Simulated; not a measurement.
# 75SiO₂–12Al₂O₃–12CaO (mol %) glass: a cell of the computed structure

A 75SiO₂–12Al₂O₃–12CaO (mol %) glass at 2.71 g/cm³. 125 atoms were held at 4500 K as a melt, then quenched to 300 K at 20 K/ps, with the pair potential of Pedone and co-workers (2006). After that the atoms were relaxed with PBEsol in the fixed cell. The frame is the periodic cell; solids at its faces reach over the edge.

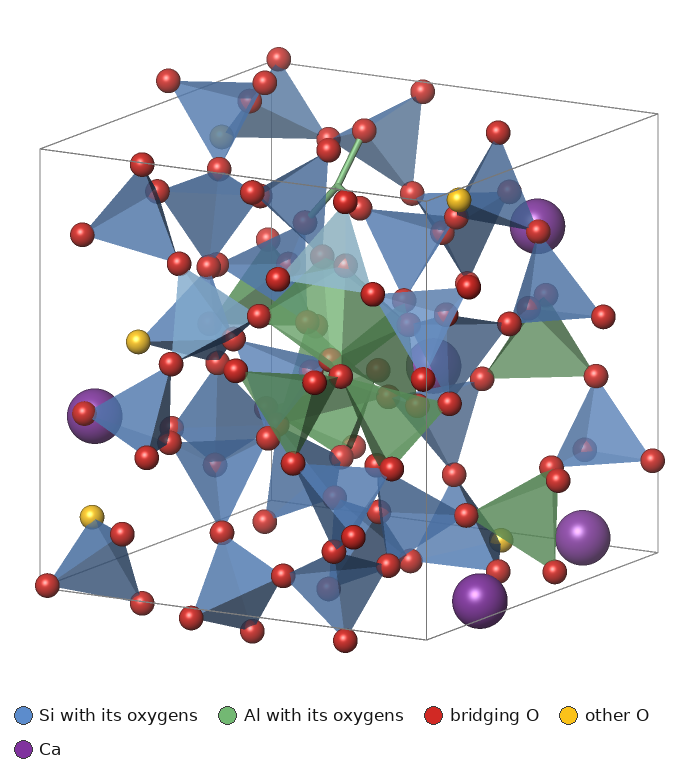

Each solid has a Si or Al atom inside and that atom's oxygens at its corners; atoms with fewer than four oxygens are drawn with sticks. 75 of the 80 oxygens (red) bridge: they belong to two or more such atoms. The other 5 (yellow) don't. Of the 86 pairs of neighbouring groups, 85 share a corner and 1 an edge. Real glass of this kind has fewer aluminium atoms without exactly four oxygens; some of these come from the fast quench.

Run time: 2.7 min on 4 threads of Arm Neoverse V1, shared host (relaxation of atoms, PBEsol, CaAl2Si6O16, 125 atoms, k-mesh 1×1×1, cutoff 420 eV).
